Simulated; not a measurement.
# AlGa3Sb4: a closer look at a trial structure, part 2 of 4

The task, for AlGa3Sb4: get its elastic tensor and see how the gap depends on the level of theory.

DFT PBE, scalar-relativistic, plane waves, PAW. Earlier steps stand in the parts before.

**3. Level of theory: r2SCAN**

Input file input.yaml:

```yaml
crystal:
  lattice:
    - [4.3982797, 0.0, 0.0]
    - [0.0, 4.3982797, 0.0]
    - [0.0, 0.0, 12.4213562]
  atoms:
    - { symbol: Al, position: [0.0, 0.0, 0.5] }
    - { symbol: Ga, position: [0.0, 0.0, 0.0] }
    - { symbol: Ga, position: [0.5, 0.5, 0.249565] }
    - { symbol: Ga, position: [0.5, 0.5, 0.750435] }
    - { symbol: Sb, position: [0.5, 0.0, 0.124807] }
    - { symbol: Sb, position: [0.0, 0.5, 0.374794] }
    - { symbol: Sb, position: [0.5, 0.0, 0.625206] }
    - { symbol: Sb, position: [0.0, 0.5, 0.875193] }
basis:
  ecutwfc: 500
kpoints:
  mp_grid: { grid: [8, 8, 4] }
  band_path:
    path:
      - [[0.0, 0.0, 0.0], [0.0, 0.5, 0.0], [0.5, 0.5, 0.0], [0.0, 0.0, 0.0], [0.0, 0.0, 0.5], [0.0, 0.5, 0.5], [0.5, 0.5, 0.5], [0.0, 0.0, 0.5]]
      - [[0.0, 0.5, 0.0], [0.0, 0.5, 0.5]]
      - [[0.5, 0.5, 0.0], [0.5, 0.5, 0.5]]
    npoints: 14
hamiltonian:
  xc: r2scan
scf:
  occupations: { method: gaussian, width: 0.1 }
  n_extra_bands: 20
output:
  forces: true
  stress: true
  eigenvalues: true
  populations: true
  dos: { projected: true, de: 0.02, nscf_kmesh: { grid: [10, 10, 5] } }
  bader: true
  write_density: true
  write_potential: true
  elf: true
  volumetric_format: npy
```

Run with:

```console
$ dft run input.yaml --threads 4 --pin off --max-ram 8192MiB --backend cpu --events-out ev --progress --plain --runs-dir out
```

What it wrote:

```text
Warning: RAYON_NUM_THREADS=4 ignored (pool sized by the plan → 4); use --threads N
scf.n_extra_bands = 20 over 51 filled bands (N_el = 102.0): the run solves 71 bands
Engine: dft, x86_64-unknown-linux-gnu
Pseudopotentials: kind: paw
Pseudopotential: Al, paw, valence charge 3, recommended cutoff 500 eV (meta_gga), Al.paw
Pseudopotential: Ga, paw, valence charge 13, recommended cutoff 500 eV (meta_gga), Ga.paw
Pseudopotential: Sb, paw, valence charge 15, recommended cutoff 500 eV (meta_gga), Sb.paw
Functional definition: r2SCAN
  parameter k0 = 0.174
  parameter k1 = 0.065
  parameter a1 = 4.9479
  exchange = r2scan_x(k0 = k0, k1 = k1, a1 = a1)
  correlation = r2scan_c
Crystal: 8 atoms, lattice volume = 240.289 Å³
Basis set: ecut = 500 eV, 6041 PW (Γ), exchange–correlation on 144×144×384 points (64 copies of the dense FFT grid, shifted against one another)
Bands: 71, of which v1, the nominal top of the filled ones, is band 51 counted from 1 (50 counted from 0)
Symmetry: 8 space group operations
Space group: P-4m2 (ITA 115), of the structure as read, at distance tolerance 6.2e-5 Å
k-points: 45 of 256 (time reversal used)
Non-local potential: Al, projectors of the file, l = 0: 2, l = 1: 2, l = 2: 1
Non-local potential: Ga, projectors of the file, l = 0: 2, l = 1: 2, l = 2: 3, l = 3: 1
Non-local potential: Sb, projectors of the file, l = 0: 2, l = 1: 2, l = 2: 2, l = 3: 2
PAW form: soft (Blöchl's): semilocal exchange-correlation on the pseudo side does not see the compensation charge
PAW frozen core: Al, regenerated for the run's functional (the file was generated under x = pbe(κ = 0.804, μ = 0.2195149727645171), c = pbe(β = 0.06672455060314922))
PAW frozen core: Ga, regenerated for the run's functional (the file was generated under x = pbe(κ = 0.804, μ = 0.2195149727645171), c = pbe(β = 0.06672455060314922))
PAW frozen core: Sb, regenerated for the run's functional (the file was generated under x = pbe(κ = 0.804, μ = 0.2195149727645171), c = pbe(β = 0.06672455060314922))
PAW one-centre angular grid: Al, 302 points (default); XC on 160 Gauss nodes
PAW one-centre angular grid: Ga, 590 points (default); XC on 160 Gauss nodes
PAW one-centre angular grid: Sb, 590 points (default); XC on 160 Gauss nodes
Initial density: superposition of atomic densities (neutral atoms: chi_scale 0, normalization atom), corrected by the library's trained network
Initial wavefunctions: pseudopotential atomic-orbital guess
Functional: x = r2scan, c = r2scan; τ floored in thin density (d = 2e-4 eV/Å³)
SCF iter   1: F=—  HF=-37909.572928 eV  |F-HF|=—  |Δ(HF+E_count)|=         —  Δρ=6.84e-3  dr2=5.41e-2  dr2_τ=1.35e-2  ethr=1.77e-3  ⟨swp⟩=6.8  Hψ=13575  notcnv=0  defer=143
preconditioner: auto → Resta (q_TF=auto, 2.365 Å⁻¹)  ε∞=2.6  [insulator: Δε(μ)=0.402 eV  Ē_g=15.147 eV  σ=0.100 eV  W_gap=0.99  n_scr=56 (ndim 8)  ℏωp=18.9 eV  f_vac=0.082  D(μ)=0.00/eV (n_scr^D=0)  ε∞_Penn≈2.6]
SCF iter   2: F=—  HF=-37909.603788 eV  |F-HF|=—  |Δ(HF+E_count)|=   3.09e-2  Δρ=2.09e-3  dr2=8.06e-3  dr2_τ=1.34e-4  ethr=5.30e-5  ⟨swp⟩=2.0  Hψ=5351  notcnv=0  defer=634
SCF iter   3: F=—  HF=-37909.602690 eV  |F-HF|=—  |Δ(HF+E_count)|=   1.10e-3  Δρ=1.58e-3  dr2=3.24e-3  dr2_τ=3.39e-5  ethr=7.90e-6  ⟨swp⟩=2.0  Hψ=3853  notcnv=0  defer=634
SCF iter   4: F=—  HF=-37909.602899 eV  |F-HF|=—  |Δ(HF+E_count)|=   2.09e-4  Δρ=7.15e-4  dr2=1.44e-3  dr2_τ=8.79e-6  ethr=3.17e-6  ⟨swp⟩=2.0  Hψ=2922  notcnv=0  defer=634
SCF iter   5: F=—  HF=-37909.602776 eV  |F-HF|=—  |Δ(HF+E_count)|=   1.22e-4  Δρ=1.77e-4  dr2=5.24e-5  dr2_τ=6.16e-7  ethr=1.41e-6  ⟨swp⟩=2.0  Hψ=2855  notcnv=0  defer=634
SCF iter   6: F=—  HF=-37909.602826 eV  |F-HF|=—  |Δ(HF+E_count)|=   4.92e-5  Δρ=3.79e-5  dr2=4.59e-6  dr2_τ=7.27e-8  ethr=5.13e-8  ⟨swp⟩=2.1  Hψ=4475  notcnv=0  defer=634
SCF iter   7: F=—  HF=-37909.602828 eV  |F-HF|=—  |Δ(HF+E_count)|=   2.31e-6  Δρ=1.12e-5  dr2=4.33e-7  dr2_τ=7.17e-9  ethr=4.50e-9  ⟨swp⟩=2.0  Hψ=3956  notcnv=0  defer=634
SCF iter   8: F=—  HF=-37909.602828 eV  |F-HF|=—  |Δ(HF+E_count)|=   1.98e-7  Δρ=5.62e-6  dr2=6.51e-8  dr2_τ=9.15e-10  ethr=9.80e-11  ⟨swp⟩=19.3  Hψ=26399  notcnv=0
SCF iter   9: F=-37909.602828 eV  HF=-37909.602828 eV  |F-HF|=3.46e-9  |Δ(HF+E_count)|=   3.15e-8  Δρ=1.77e-6  dr2=5.94e-9  dr2_τ=1.09e-10  ethr=6.38e-11  ⟨swp⟩=9.3  Hψ=18158  notcnv=0
SCF 1 converged in 9 iterations: F = -37909.602828 eV  dr2 = 5.94e-9
NSCF: frozen V_eff on 129 k-points
NSCF: frozen V_eff on 63 k-points
SCF converged after 9 iterations
Free energy (F): -37909.602828 eV
Harris-Foulkes:  -37909.602828 eV  (|F-HF|=3.46e-9)
Internal energy: -37909.602825 eV  (E = F + TS)
E sigma→0 (E₀):  -37909.602826 eV
Entropy (-TS):   -0.000003 eV (-0.000 meV/atom)
Fermi energy:    6.835113 eV
--- Per-component energies (eV) ---
  E_band       = -1111.330255
  E_kinetic    = 1189.308765
  E_local      = -14668.958486  (includes V_loc(G=0)·N_el)
  E_nonlocal   = 2744.717520
  E_hartree    = 6756.959449
  E_xc         = -728.928818
  E_vxc        = -614.643569  (∫ρ·V_xc dr)
  E_paw        = -24896.761675  (= ΣΔE_a)
  E_vpaw       = -3313.796073  (= ΣTr[D̂ρ^β])
  E_aug_tail   = -0.000147  (compensation charges beyond the density's cutoff)
  E_vtau       = 38.123991  (kinetic-family band-sum trace: ∫τ·v_τ [+ j·A + Jᵃ·Aᵃ] dr)
  E_ewald      = -8305.944262
  E_core_change = 0.004830  (= ΣΔE_core)
  E_smearing   = -0.000003  (= −TS)
  E_closure    = 0.000000  (closes the sum)
  Σ components = -37909.602828   (vs F -37909.602828, Δ=0.00e0)
--- Forces (eV/Å), atoms counted from 1 ---
  atom   1  Al     0.00000000     0.00000000     0.00000000
  atom   2  Ga     0.00000000     0.00000000     0.00000000
  atom   3  Ga     0.00000000     0.00000000    -0.00861331
  atom   4  Ga     0.00000000     0.00000000     0.00861331
  atom   5  Sb    -0.00000000     0.00000000    -0.00085367
  atom   6  Sb    -0.00000000     0.00000000    -0.05819185
  atom   7  Sb    -0.00000000     0.00000000     0.05819185
  atom   8  Sb    -0.00000000     0.00000000     0.00085367
  max |Σ_I F_I| component: 2.08e-17 eV/Å
--- Stress (GPa, compression-positive) ---
       -1.749311       0.000000      -0.000000
        0.000000      -1.749311       0.000000
       -0.000000       0.000000      -1.734415
  P = ⅓ Tr σ = -1.7443 GPa (-17.443 kbar)
--- Band table (eV; the first three rows and the last of 45) ---
  k-point 0: bands = ["-22.7426", "-22.7412", "-22.7394", "-22.7394", "-22.7365", "-22.7365", "-22.7209", "-22.7201", "-22.7187", "-22.7172", "-22.6359", "-22.6359", "-22.6353", "-22.6342", "-22.6159", "-22.6159", "-22.6042", "-22.6028", "-22.6019", "-22.6013", "-8.7614", "-8.7534", "-8.7278", "-8.7242", "-8.7242", "-8.7209", "-8.7209", "-8.7003", "-8.7003", "-8.6901", "-8.6887", "-8.6814", "-8.6814", "-8.6709", "-8.6644", "-4.8457", "-4.0870", "-3.9451", "-2.5236", "0.0837", "2.5439", "2.9528", "4.1450", "4.1450", "4.9911", "4.9911", "5.0620", "5.0620", "6.5872", "6.5915", "6.5915", "7.0576", "7.8949", "8.0457", "8.2206", "8.4307", "9.6478", "9.6845", "9.6868", "9.6868", "9.7057", "12.2496", "12.2496", "12.4867", "12.4867", "13.0325", "13.3752", "13.5980", "15.0774", "15.4300", "15.6590"]
  k-point 1: bands = ["-22.7426", "-22.7412", "-22.7394", "-22.7394", "-22.7365", "-22.7365", "-22.7209", "-22.7201", "-22.7187", "-22.7172", "-22.6359", "-22.6359", "-22.6353", "-22.6342", "-22.6159", "-22.6159", "-22.6042", "-22.6028", "-22.6019", "-22.6013", "-8.7615", "-8.7532", "-8.7279", "-8.7243", "-8.7243", "-8.7208", "-8.7208", "-8.7004", "-8.7004", "-8.6901", "-8.6888", "-8.6814", "-8.6814", "-8.6709", "-8.6644", "-4.7974", "-4.3631", "-3.5916", "-2.7111", "0.3360", "1.8263", "3.7293", "4.2020", "4.2020", "4.6509", "4.6509", "5.4782", "5.4782", "5.7818", "6.4036", "6.4036", "7.6784", "7.8865", "8.0539", "8.3309", "8.6576", "9.2408", "9.5470", "9.7539", "9.9463", "9.9463", "11.4331", "11.4331", "13.1854", "13.3446", "13.3446", "13.3531", "14.2992", "14.7476", "15.0889", "15.1071"]
  k-point 2: bands = ["-22.7426", "-22.7412", "-22.7394", "-22.7394", "-22.7365", "-22.7365", "-22.7209", "-22.7201", "-22.7187", "-22.7172", "-22.6359", "-22.6359", "-22.6353", "-22.6342", "-22.6159", "-22.6159", "-22.6042", "-22.6028", "-22.6019", "-22.6013", "-8.7616", "-8.7531", "-8.7280", "-8.7243", "-8.7243", "-8.7208", "-8.7208", "-8.7004", "-8.7004", "-8.6900", "-8.6889", "-8.6814", "-8.6814", "-8.6709", "-8.6644", "-4.7015", "-4.5557", "-3.1861", "-3.0756", "0.7979", "1.1891", "4.3535", "4.3535", "4.3924", "4.3924", "4.5423", "4.9481", "5.9090", "5.9090", "6.0291", "6.0291", "7.7481", "7.8938", "8.3528", "8.6907", "8.7342", "9.0001", "9.4332", "9.4349", "10.5121", "10.5121", "10.6770", "10.6770", "13.6476", "13.7832", "14.0640", "14.1463", "14.2061", "14.2061", "14.4401", "14.4401"]
  k-point 44: bands = ["-22.7418", "-22.7410", "-22.7376", "-22.7368", "-22.7350", "-22.7350", "-22.7202", "-22.7202", "-22.7176", "-22.7176", "-22.6387", "-22.6354", "-22.6287", "-22.6287", "-22.6199", "-22.6146", "-22.6055", "-22.6055", "-22.5980", "-22.5980", "-8.7639", "-8.7639", "-8.7420", "-8.7420", "-8.7090", "-8.7084", "-8.7020", "-8.7020", "-8.6954", "-8.6910", "-8.6864", "-8.6856", "-8.6843", "-8.6715", "-8.6662", "-2.5361", "-2.5361", "-2.4854", "-2.4854", "-0.0754", "-0.0720", "-0.0677", "0.9137", "3.7042", "3.7304", "3.7599", "3.7766", "3.8728", "3.8728", "3.8784", "3.8784", "8.6391", "8.8471", "8.8712", "8.9836", "8.9836", "9.1956", "9.1956", "9.2759", "13.7725", "13.8089", "13.8089", "13.9185", "14.0366", "14.0366", "14.0626", "14.0641", "16.0559", "16.9265", "16.9296", "16.9782"]
--- Löwdin populations: 8 sites ---
  site symbol       q [e]
     0     Al      2.9493
     1     Ga     13.2658
     2     Ga     13.2520
     3     Ga     13.2520
     4     Sb     14.6892
     5     Sb     14.8565
     6     Sb     14.8565
     7     Sb     14.6892
  spilling = 0.001858 (of n_electrons = 102.000000)
--- Bader charges: 8 sites ---
  site symbol  charge [e]  shift [e]
     0     Al      1.7578     0.0027
     1     Ga      0.3761     0.0006
     2     Ga      0.3855     0.0005
     3     Ga      0.3855     0.0005
     4     Sb     -0.3748     0.0006
     5     Sb     -1.0776     0.0011
     6     Sb     -1.0776     0.0011
     7     Sb     -0.3748     0.0006
  estimated error of the sums over rays = 3.0e-4 e
```

Run time: 2 min. Hardware: 4 threads of Intel Xeon 6975P-C (Granite Rapids), shared host; peak memory 2.4 GiB.

Per atom:

| atom | Löwdin electrons | Bader charge (e) | Bader volume (Å³) |
| --- | --- | --- | --- |
| Al1 | 2.95 | +1.76 | 10.9 |
| Ga2 | 13.27 | +0.38 | 21.8 |
| Ga3 | 13.25 | +0.39 | 21.6 |
| Ga4 | 13.25 | +0.39 | 21.6 |
| Sb5 | 14.69 | -0.37 | 38.2 |
| Sb6 | 14.86 | -1.08 | 44.0 |
| Sb7 | 14.86 | -1.08 | 44.0 |
| Sb8 | 14.69 | -0.37 | 38.2 |

The Löwdin counts miss 0.19 of the 102 electrons, which the atomic orbitals do not span, so they are no charges.

bands.tsv at the labelled points (eV, zero at the valence-band top; the bands nearest the gap):

```tsv
point	band 48	band 49	band 50	band 51	band 52	band 53	band 54	band 55
Γ	-1.53	0.00	0.00	0.00	0.47	1.30	1.46	1.63
X	-1.09	-1.08	-1.06	-1.05	0.62	1.02	2.28	2.50
M	-2.44	-2.44	-2.44	-2.43	1.12	1.50	1.57	1.57
Γ	-1.53	0.00	0.00	0.00	0.47	1.30	1.46	1.63
Z	-0.68	-0.68	-0.56	-0.56	1.16	1.30	1.76	2.10
R	-1.18	-1.11	-1.09	-1.09	1.64	1.70	1.71	2.26
A	-2.72	-2.72	-2.71	-2.71	2.05	2.26	2.28	2.39
Z	-0.68	-0.68	-0.56	-0.56	1.16	1.30	1.76	2.10
X	-1.09	-1.08	-1.06	-1.05	0.62	1.02	2.28	2.50
R	-1.18	-1.11	-1.09	-1.09	1.64	1.70	1.71	2.26
M	-2.44	-2.44	-2.44	-2.43	1.12	1.50	1.57	1.57
A	-2.72	-2.72	-2.71	-2.71	2.05	2.26	2.28	2.39
```

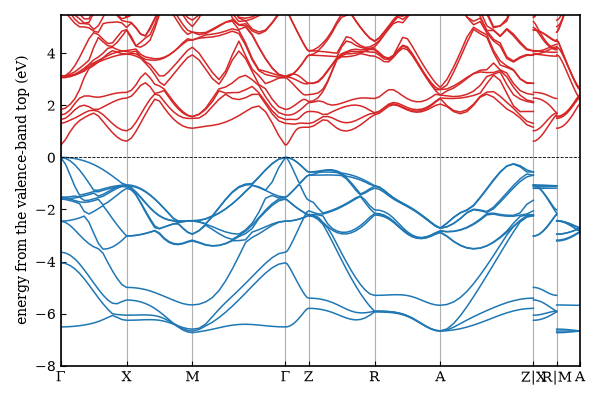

Bands along the path; filled bands blue, empty bands red. Deeper bands lie below the window drawn.

Counts of states by energy window (eV from the valence-band top), total and by projection:

```csv
from,to,total,Al 3p,Ga 4s,Ga 4p,Sb 5s,Sb 5p
-8,-7,0.00,0.00,0.00,0.00,0.00,0.00
-7,-6,2.91,0.05,1.36,0.14,0.15,1.12
-6,-5,2.75,0.06,0.72,0.22,0.25,1.13
-5,-4,1.34,0.05,0.24,0.11,0.18,0.57
-4,-3,2.84,0.24,0.14,0.71,0.12,1.53
-3,-2,6.25,0.56,0.14,1.72,0.11,3.62
-2,-1,6.16,0.46,0.08,1.55,0.06,3.92
-1,0,1.75,0.09,0.01,0.37,0.01,1.23
0,1,0.03,0.00,0.01,0.00,0.01,0.01
1,2,3.32,0.21,0.77,0.57,0.37,1.11
2,3,5.05,0.45,0.66,1.08,0.53,1.50
3,4,5.64,0.70,0.21,2.19,0.42,1.23
4,5,5.76,0.71,0.12,2.07,0.20,1.46
5,6,5.44,0.53,0.13,1.64,0.19,1.35
```

Below -8 eV lie 78 or so more states.

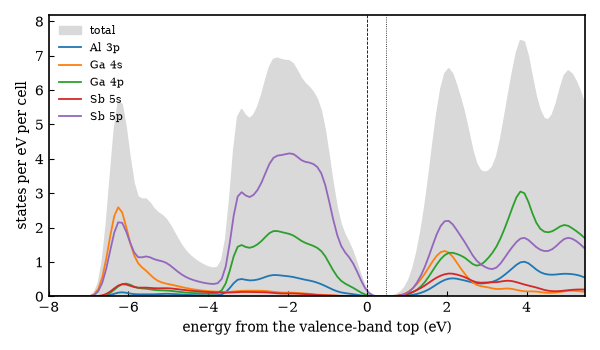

Total and projected density of states, smoothed over about 0.40 eV. The dotted line marks the lowest empty level found on the path.

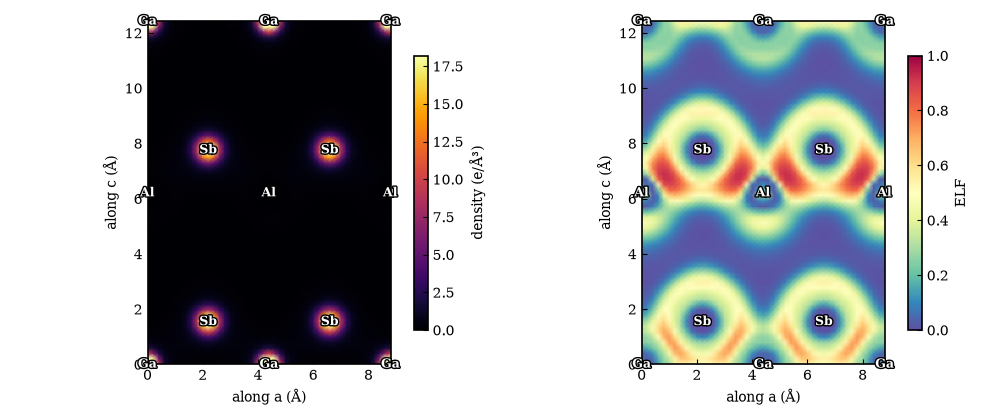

Density (left) and ELF (right) in a lattice plane of the grid's cell (edges 4.40 and 12.42 Å, at 0.000 of the third edge), which holds Al and Ga and Sb. Only atoms in the plane are labelled; the density scale stops at 18.20 e/Å³. Both are smooth fields of the valence electrons: close to the nuclei they are not physical.

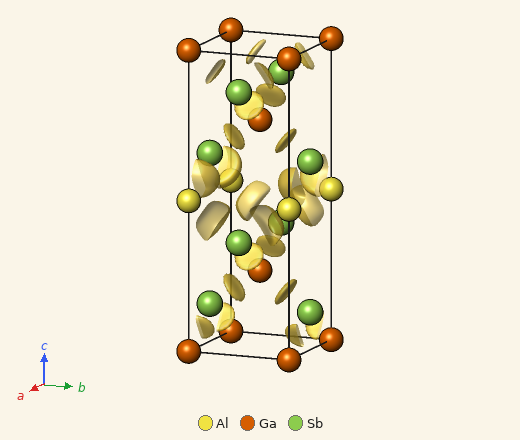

Surface of ELF = 0.68, drawn in one cell.

The highest ELF values outside the cores: 0.92 on the Al–Sb line, 1.1 Å from Al; 0.74 on the Sb–Ga line, 1.3 Å from Sb.

**4. Seeking the band edges over the whole zone (r2SCAN)**

Input file input.yaml:

```yaml
crystal:
  lattice:
    - [4.3982797, 0.0, 0.0]
    - [0.0, 4.3982797, 0.0]
    - [0.0, 0.0, 12.4213562]
  atoms:
    - { symbol: Al, position: [0.0, 0.0, 0.5] }
    - { symbol: Ga, position: [0.0, 0.0, 0.0] }
    - { symbol: Ga, position: [0.5, 0.5, 0.249565] }
    - { symbol: Ga, position: [0.5, 0.5, 0.750435] }
    - { symbol: Sb, position: [0.5, 0.0, 0.124807] }
    - { symbol: Sb, position: [0.0, 0.5, 0.374794] }
    - { symbol: Sb, position: [0.5, 0.0, 0.625206] }
    - { symbol: Sb, position: [0.0, 0.5, 0.875193] }
basis:
  ecutwfc: 500
kpoints:
  mp_grid: { grid: [8, 8, 4] }
  band_path: { path: [VBM, CBM], npoints: 2 }
hamiltonian:
  xc: r2scan
scf:
  occupations: { method: gaussian, width: 0.1 }
output:
  forces: false
  stress: false
  eigenvalues: true
checkpoint:
  read: start.run
  write: ck
  compress: false
  write_wavefunctions: false
  write_every: 100000
```

Run with:

```console
$ dft run input.yaml --threads 4 --pin off --max-ram 8192MiB --backend cpu --events-out ev --progress --plain --runs-dir out
```

What it wrote, shortened:

```text
Warning: RAYON_NUM_THREADS=4 ignored (pool sized by the plan → 4); use --threads N
[...]
Pseudopotentials: kind: paw
Pseudopotential: Al, paw, valence charge 3, recommended cutoff 500 eV (meta_gga), Al.paw
Pseudopotential: Ga, paw, valence charge 13, recommended cutoff 500 eV (meta_gga), Ga.paw
Pseudopotential: Sb, paw, valence charge 15, recommended cutoff 500 eV (meta_gga), Sb.paw
Functional definition: r2SCAN
[...]
Crystal: 8 atoms, lattice volume = 240.289 Å³
[...]
NSCF: frozen V_eff on 7 k-points
NSCF: frozen V_eff on 5 k-points
NSCF: frozen V_eff on 6 k-points
NSCF: frozen V_eff on 17 k-points
NSCF: frozen V_eff on 11 k-points
NSCF: frozen V_eff on 7 k-points
NSCF: frozen V_eff on 5 k-points
NSCF: frozen V_eff on 6 k-points
NSCF: frozen V_eff on 2 k-points
NSCF: frozen V_eff on 3 k-points
SCF converged after 3 iterations
Free energy (F): -37909.602828 eV
[...]
E sigma→0 (E₀):  -37909.602826 eV
Entropy (-TS):   -0.000003 eV (-0.000 meV/atom)
Fermi energy:    6.835114 eV
[...]
--- Band table (eV; the first three rows and the last of 45) ---
[...]
```

It took 54 s on 4 threads of Intel Xeon 6975P-C (Granite Rapids), shared host; peak memory 1.4 GiB.

start.run is the saved state of the run that this one goes on from.

[end of part 2 of 4]
